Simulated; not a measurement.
# Atoms in MoS₃

MoS₃ in the cubic space group Pm3̄m; a = 4.604 Å. The picture shows the structure after relaxing cell and atoms with LDA.

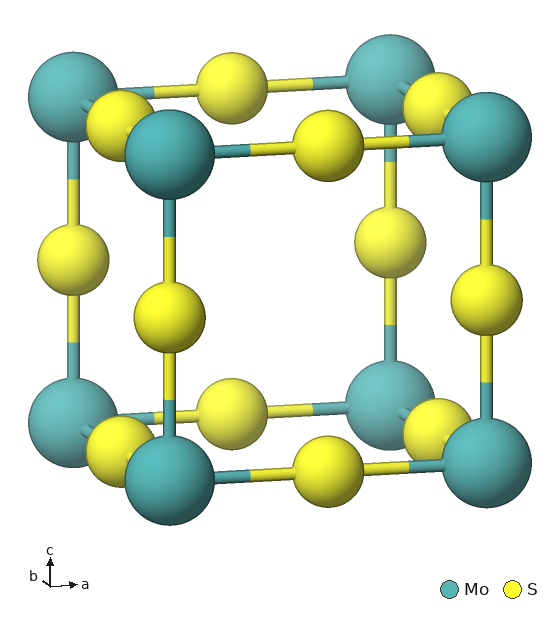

An atom on a face belongs half to this cell, one on an edge a quarter and one at a corner an eighth, since the neighbouring cells share it. That gives:

```
element        place  drawn  share of each  atoms
     Mo  at a corner      8            1/8      1
      S   on an edge     12            1/4      3
```

So the cell holds 1 Mo and 3 S, which is one formula unit of MoS₃.

Its volume is 97.56 Å³ and the atoms in it weigh 192.13 u, so the density is 192.13 × 1.6605 / 97.56 = 3.27 g/cm³.

This arrangement was built for the calculation; it isn't taken from a measured crystal.

Cost of the run (cell relaxation, LDA, MoS3, 4 atoms, k-mesh 10×10×10, cutoff 1088.5 eV): 27 s of wall time on 8 threads of Arm Neoverse N1, shared host.
